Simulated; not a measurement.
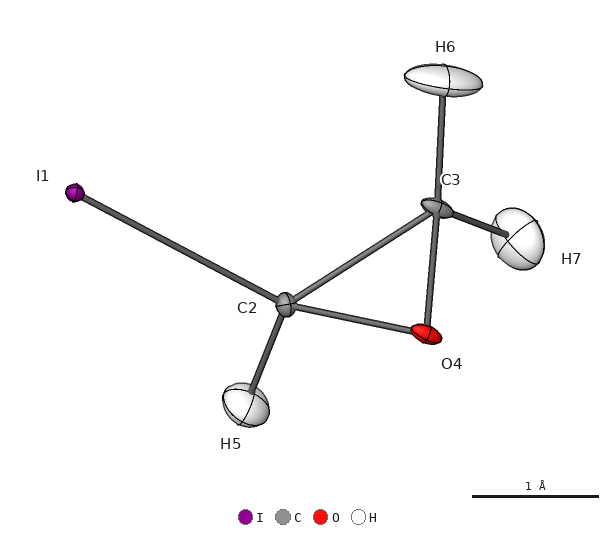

Displacement ellipsoids at the 50 % level, from the internal vibrations of the free molecule (harmonic, no overall translation or rotation; no half-axis is drawn under 0.075 Å). Vibrations computed with RKS PBE0-D4/def2-TZVP, core potentials on I. Temperature: 600 K.

### Which atom has the largest mean-square displacement?

H6, with U_eq = 0.0220 Å².

### Does H6 move more along its bond or across it?

Across it: the root-mean-square amplitude is 0.083 Å along the bond and up to 0.209 Å across, since bending and torsion are softer than stretching.

Give the displacement parameters, one line for each set of equivalent atoms.

```
atom  U_eq (Å²)   rms amplitudes (Å)
  I1    0.00014  0.003, 0.005, 0.019
  C2     0.0034  0.055, 0.058, 0.063
  C3     0.0034  0.025, 0.033, 0.091
  O4     0.0029  0.021, 0.027, 0.087
  H5     0.0145  0.090, 0.131, 0.135
  H6     0.0220  0.078, 0.128, 0.209
  H7     0.0199  0.096, 0.147, 0.170
```

Run time: a run of the PBE0-D4/def2-TZVP vibrational analysis behind this (7 atoms in its input) took 2 min (wall time) on 2 threads of Arm Neoverse V1. The command was `dft run in.yaml --threads 2 --pin off --events-out ev --progress --plain --max-ram 4352MiB`. The host was shared with other jobs. The program was a development build.
